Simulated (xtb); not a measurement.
Molecular dynamics, with input and output: AlCl2F

System: AlCl2F, SMILES [F][Al]([Cl])[Cl].
Method: GFN2-xTB (xtb 6.7.1 later snapshot).

The geometry was optimised with GFN2-xTB.

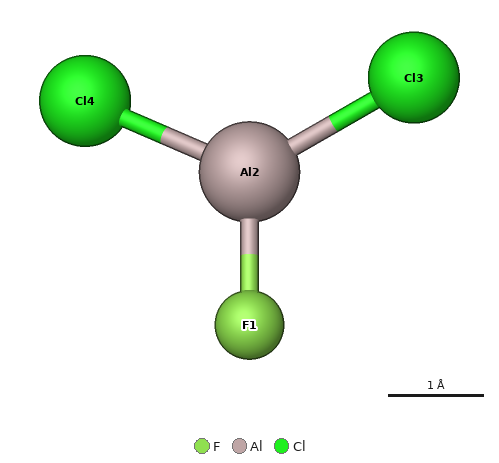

*The input geometry (ball-and-stick view, seen at a tilt; atoms are numbered from 1 in the order of the input). Sticks mark near contacts.*

Bond lengths as drawn: Al–Cl 2.02 Å and Al–F 1.65 Å.

## The input (coord)
```
$coord
      0.161363713782      0.716754221809      3.106218420092  f
      0.003250328934      0.014456404853      0.062701112815  al
      2.325988297757     -2.754294723903     -1.158421011657  cl
     -2.490621237734      2.023065199979     -2.010517418512  cl
$end
```

## File input.inp
```
$md
   temp=200
   time=0.2
   step=2
   dump=20
   hmass=1
   shake=0
   nvt=false
$end
```

Command:
```bash
xtb coord --md -I input.inp --gfn 2 --parallel 1 > coord.out
```

## The program's output
```
* xtb version 6.7.1
   ID    Z sym.   atoms
    1    9 f      1
    2   13 al     2
    3   17 cl     3, 4

           -------------------------------------------------
          |                Calculation Setup                |
           -------------------------------------------------

          program call               : xtb coord --md -I input.inp --gfn 2 --parallel 1
          coordinate file            : coord
          omp threads                :                     1

           -------------------------------------------------
          |                 G F N 2 - x T B                 |
           -------------------------------------------------

      * Hamiltonian:
        H0-scaling (s, p, d)           1.850000    2.230000    2.230000
        zeta-weighting                 0.500000
      * Dispersion:
        s8                             2.700000
        a1                             0.520000
        a2                             5.000000
        s9                             5.000000
      * Repulsion:
        kExp                           1.500000    1.000000
        rExp                           1.000000
      * Coulomb:
        alpha                          2.000000
        third order                    shell-resolved
        anisotropic                    true
        a3                             3.000000
        a5                             4.000000
        cn-shift                       1.200000
        cn-exp                         4.000000
        max-rad                        5.000000

          ...................................................
          :                      SETUP                      :
          :.................................................:
          :  # basis functions                  34          :
          :  # atomic orbitals                  31          :
          :  # shells                           11          :
          :  # electrons                        24          :
          :  max. iterations                   250          :
          :  Hamiltonian                  GFN2-xTB          :
          :  restarted?                      false          :
          :  GBSA solvation                  false          :
          :  PC potential                    false          :
          :  electronic temp.          300.0000000     K    :
          :  accuracy                    1.0000000          :
          :  -> integral cutoff          0.2500000E+02      :
          :  -> integral neglect         0.1000000E-07      :
          :  -> SCF convergence          0.1000000E-05 Eh   :
          :  -> wf. convergence          0.1000000E-03 e    :
          :  Broyden damping             0.4000000          :
          :  net charge                          0          :
          :  unpaired electrons                  0          :
          ...................................................

 iter      E             dE          RMSdq      gap      omega  full diag
   1    -15.1098321 -0.151098E+02  0.190E+01    5.56       0.0  T
   2    -15.1497704 -0.399383E-01  0.103E+01    4.85       1.0  T
   3    -15.1566097 -0.683927E-02  0.189E+00    4.46       1.0  T
   4    -15.1591827 -0.257301E-02  0.841E-01    4.72       1.0  T
   5    -15.1589880  0.194704E-03  0.461E-01    4.59       1.0  T
   6    -15.1593773 -0.389310E-03  0.278E-01    4.73       1.0  T
   7    -15.1594502 -0.728786E-04  0.902E-02    4.69       1.0  T
   8    -15.1594368  0.133583E-04  0.102E-01    4.71       1.0  T
   9    -15.1594535 -0.166939E-04  0.346E-02    4.68       1.4  T
  10    -15.1594559 -0.235178E-05  0.242E-02    4.69       2.1  T
  11    -15.1594559 -0.470256E-08  0.754E-03    4.69       6.6  T
  12    -15.1594559 -0.481901E-07  0.129E-03    4.69      38.7  T
  13    -15.1594559  0.457732E-09  0.120E-03    4.69      41.5  T
  14    -15.1594559 -0.115764E-08  0.404E-04    4.69     123.8  T
  15    -15.1594559 -0.351374E-09  0.709E-06    4.69    7056.7  T

   *** convergence criteria satisfied after 15 iterations ***

         #    Occupation            Energy/Eh            Energy/eV
      -------------------------------------------------------------
         1        2.0000           -1.0679247             -29.0597
       ...           ...                  ...                  ...
         6        2.0000           -0.5167560             -14.0616
         7        2.0000           -0.4977000             -13.5431
         8        2.0000           -0.4735308             -12.8854
         9        2.0000           -0.4706425             -12.8068
        10        2.0000           -0.4656497             -12.6710
        11        2.0000           -0.4652625             -12.6604
        12        2.0000           -0.4582629             -12.4700 (HOMO)
        13                         -0.2858327              -7.7779 (LUMO)
        14                         -0.1669488              -4.5429
        15                         -0.0819738              -2.2306
        16                         -0.0655357              -1.7833
        17                         -0.0536633              -1.4603
       ...                                ...                  ...
        31                          1.2216791              33.2436
      -------------------------------------------------------------
                  HL-Gap            0.1724302 Eh            4.6921 eV
             Fermi-level           -0.3720478 Eh          -10.1239 eV

 SCC (total)                   0 d,  0 h,  0 min,  0.004 sec
 SCC setup                      ...        0 min,  0.000 sec (  1.263%)
 Dispersion                     ...        0 min,  0.000 sec (  0.403%)
 classical contributions        ...        0 min,  0.000 sec (  0.096%)
 integral evaluation            ...        0 min,  0.001 sec ( 13.469%)
 iterations                     ...        0 min,  0.003 sec ( 64.702%)
 molecular gradient             ...        0 min,  0.001 sec ( 18.647%)
 printout                       ...        0 min,  0.000 sec (  1.220%)

         :::::::::::::::::::::::::::::::::::::::::::::::::::::
         ::                     SUMMARY                     ::
         :::::::::::::::::::::::::::::::::::::::::::::::::::::
         :: total energy             -15.121273711838 Eh    ::
         :: gradient norm              0.000035721004 Eh/a0 ::
         :: HOMO-LUMO gap              4.692065189723 eV    ::
         ::.................................................::
         :: SCC energy               -15.159455464656 Eh    ::
         :: -> isotropic ES            0.055314504604 Eh    ::
         :: -> anisotropic ES          0.001946679927 Eh    ::
         :: -> anisotropic XC         -0.004141458762 Eh    ::
         :: -> dispersion             -0.002600798487 Eh    ::
         :: repulsion energy           0.038181752818 Eh    ::
         :: add. restraining           0.000000000000 Eh    ::
         :: total charge               0.000000000000 e     ::
         :::::::::::::::::::::::::::::::::::::::::::::::::::::

           -------------------------------------------------
          |                Property Printout                |
           -------------------------------------------------

    * Orbital Energies and Occupations

         #    Occupation            Energy/Eh            Energy/eV
      -------------------------------------------------------------
         1        2.0000           -1.0679247             -29.0597
         2        2.0000           -1.0674523             -29.0469
         3        2.0000           -0.8167065             -22.2237
         4        2.0000           -0.5508272             -14.9888
         5        2.0000           -0.5178567             -14.0916
         6        2.0000           -0.5167560             -14.0616
         7        2.0000           -0.4977000             -13.5431
         8        2.0000           -0.4735308             -12.8854
         9        2.0000           -0.4706425             -12.8068
        10        2.0000           -0.4656497             -12.6710
        11        2.0000           -0.4652625             -12.6604
        12        2.0000           -0.4582629             -12.4700 (HOMO)
        13                         -0.2858327              -7.7779 (LUMO)
        14                         -0.1669488              -4.5429
        15                         -0.0819738              -2.2306
        16                         -0.0655357              -1.7833
        17                         -0.0536633              -1.4603
        18                         -0.0503205              -1.3693
        19                         -0.0074045              -0.2015
        20                         -0.0060632              -0.1650
        21                         -0.0026369              -0.0718
        22                         -0.0026234              -0.0714
        23                          0.0009230               0.0251
       ...                                ...                  ...
        31                          1.2216791              33.2436
      -------------------------------------------------------------
                  HL-Gap            0.1724302 Eh            4.6921 eV
             Fermi-level           -0.3720478 Eh          -10.1239 eV

     #   Z          covCN         q      C6AA      α(0)
     1   9          0.672    -0.243    11.703     4.038
     2  13          2.210     0.426   125.093    25.082
     3  17          0.769    -0.092   101.835    15.437
     4  17          0.769    -0.092   101.835    15.437

 Mol. C6AA /au·bohr⁶  :       1162.653685
 Mol. C8AA /au·bohr⁸  :      61982.370935
 Mol. α(0) /au        :         59.993342

Wiberg/Mayer (AO) data.
largest (>0.10) Wiberg bond orders for each atom

 ---------------------------------------------------------------------------
     #   Z sym  total        # sym  WBO       # sym  WBO       # sym  WBO
 ---------------------------------------------------------------------------
     1   9      1.324 --     2      1.223
     2  13      3.979 --     4      1.378     3      1.378     1      1.223
     3  17      1.526 --     2      1.378
     4  17      1.526 --     2      1.378
 ---------------------------------------------------------------------------

Topologies differ in total number of bonds
Writing topology from bond orders to xtbtopo.mol

molecular dipole:
                 x           y           z       tot (Debye)
 q only:       -0.023      -0.101      -0.436
   full:       -0.027      -0.121      -0.526       1.373
molecular quadrupole (traceless):
                xx          xy          yy          xz          yz          zz
 q only:        0.943       1.531       0.757      -0.500      -0.689      -1.700
  q+dip:        1.400       0.169       1.191      -0.258      -0.934      -2.591
   full:        2.084       2.427       1.703      -0.885      -1.482      -3.786

           -------------------------------------------------
          | TOTAL ENERGY              -15.121273711838 Eh   |
          | GRADIENT NORM               0.000035721004 Eh/α |
          | HOMO-LUMO GAP               4.692065189723 eV   |
           -------------------------------------------------
           -------------------------------------------------
          |               Molecular Dynamics                |
           -------------------------------------------------
 trajectories on xtb.trj or xtb.trj.<n>

 MD time /ps        :    0.20
 dt /fs             :    2.00
 SCC accuracy       :    2.00
 temperature /K     :  200.00
 max steps          :   100
 block length (av.) :  2500
 dumpstep(trj) /fs  :   20.00    10
 dumpstep(coords)/fs: 1000.00   500
 H atoms mass (amu) :     1
 # deg. of freedom  :    12
 SHAKE off
         time (ps)    <Epot>      Ekin   <T>   T     Etot       error
      0    0.00      0.00000   0.0076    0.    0.   -15.11367    0.0000
 average properties
 Epot               :  -14.969034834419638
 Epot (accurate SCC):  -15.118676035375172
 Ekin               :   2.5889931627375109E-003
 Etot               :  -14.966445841256901
 T                  :   136.25669179363206
 normal exit of md()

------------------------------------------------------------------------
------------------------------------------------------------------------
 total:
 *  cpu-time:     0 d,  0 h,  0 min,  0.258 sec
 * ratio c/w:     1.000 speedup
 SCF:
 *  cpu-time:     0 d,  0 h,  0 min,  0.004 sec
 * ratio c/w:     1.000 speedup
 MD:
 *  cpu-time:     0 d,  0 h,  0 min,  0.249 sec
 * ratio c/w:     1.000 speedup
```

## Trajectory as extended XYZ (Å, eV, eV/Å), 10 frames, from step=0 to step=9
```
4
Properties=species:S:1:pos:R:3 step=0 time_fs=0.0 energy=-411.47082
F     0.0854    0.3793    1.6437
Al    0.0017    0.0076    0.0332
Cl    1.2309   -1.4575   -0.6130
Cl   -1.3180    1.0706   -1.0639
4
Properties=species:S:1:pos:R:3 step=1 time_fs=20.0 energy=-411.37036
F     0.0150    0.4463    1.7121
Al    0.0451    0.0362    0.0884
Cl    1.2489   -1.5036   -0.6768
Cl   -1.3182    1.0688   -1.0812
4
Properties=species:S:1:pos:R:3 step=2 time_fs=40.0 energy=-411.42389
F    -0.0248    0.4777    1.6870
Al    0.0698    0.0172    0.0910
Cl    1.2063   -1.4642   -0.6922
Cl   -1.2731    1.0271   -1.0543
4
Properties=species:S:1:pos:R:3 step=3 time_fs=60.0 energy=-411.34052
F    -0.0181    0.4783    1.6391
Al    0.0469    0.0007    0.0874
Cl    1.1709   -1.4156   -0.6871
Cl   -1.2238    0.9907   -1.0311
4
Properties=species:S:1:pos:R:3 step=4 time_fs=80.0 energy=-411.43325
F     0.0274    0.4779    1.7113
Al    0.0157   -0.0081    0.1182
Cl    1.2041   -1.4407   -0.6980
Cl   -1.2577    1.0227   -1.0823
4
Properties=species:S:1:pos:R:3 step=5 time_fs=100.0 energy=-411.36853
F     0.0890    0.4360    1.7464
Al   -0.0114    0.0014    0.1341
Cl    1.2324   -1.4596   -0.6823
Cl   -1.2983    1.0568   -1.1289
4
Properties=species:S:1:pos:R:3 step=6 time_fs=120.0 energy=-411.45619
F     0.1393    0.3537    1.6841
Al   -0.0247    0.0222    0.0696
Cl    1.2053   -1.4188   -0.6183
Cl   -1.2881    1.0443   -1.1104
4
Properties=species:S:1:pos:R:3 step=7 time_fs=140.0 energy=-411.37171
F     0.1664    0.2820    1.6174
Al   -0.0124    0.0429    0.0145
Cl    1.1905   -1.3981   -0.5587
Cl   -1.2972    1.0462   -1.0923
4
Properties=species:S:1:pos:R:3 step=8 time_fs=160.0 energy=-411.41468
F     0.1703    0.2696    1.6537
Al   -0.0017    0.0656    0.0029
Cl    1.2470   -1.4624   -0.5475
Cl   -1.3639    1.1000   -1.1141
4
Properties=species:S:1:pos:R:3 step=9 time_fs=180.0 energy=-411.36881
F     0.1414    0.3009    1.6434
Al    0.0079    0.0447   -0.0028
Cl    1.2853   -1.4995   -0.5469
Cl   -1.3941    1.1362   -1.1049
```

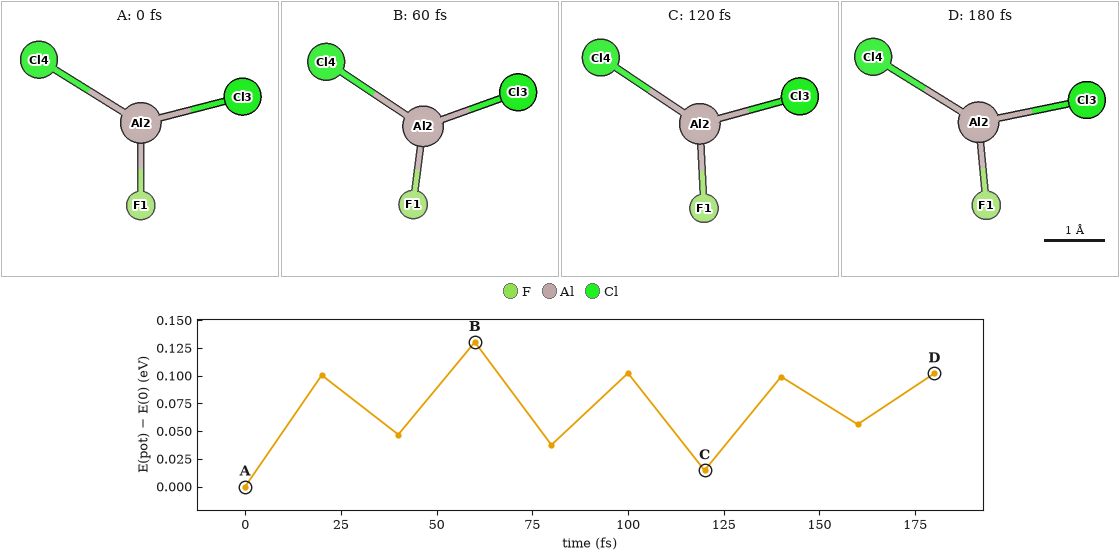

*Frames of the molecular dynamics (ball-and-stick, seen at a tilt) above the curves, on which the letters mark them.*

The trajectory kept here has 10 frames over 180 fs. The potential energy ends 0.102 eV above its first value. After an unweighted best fit of the last frame on the first, the root-mean-square displacement is 0.09 Å.

## Key numbers

```csv
quantity,value
outcome,finished
trajectory,"10 frames kept, 180 fs"
electrons treated,24
potential energy (first step),−15.121274 hartree
dispersion energy (first step),−0.002601 hartree
basis functions (first step),34
hardware,"1 thread of Arm Neoverse V2, 24 GiB of memory available, shared host"
peak memory,0.072 GiB
```

## Remarks

Settings chosen away from the usual ones: method = gfn2-xtb; task = md; geo = {"prev": "A"}; x = {"md_temperature": 200, "md_time": 0.2, "time_step": 2, "md_dump": 20, "hydrogen_mass": 1, "shake": 0, "nvt": "false"}. These settings are looser than, or depart from, a standard set-up, so the numbers are not reference values for this system. So short a trajectory is not equilibrated.
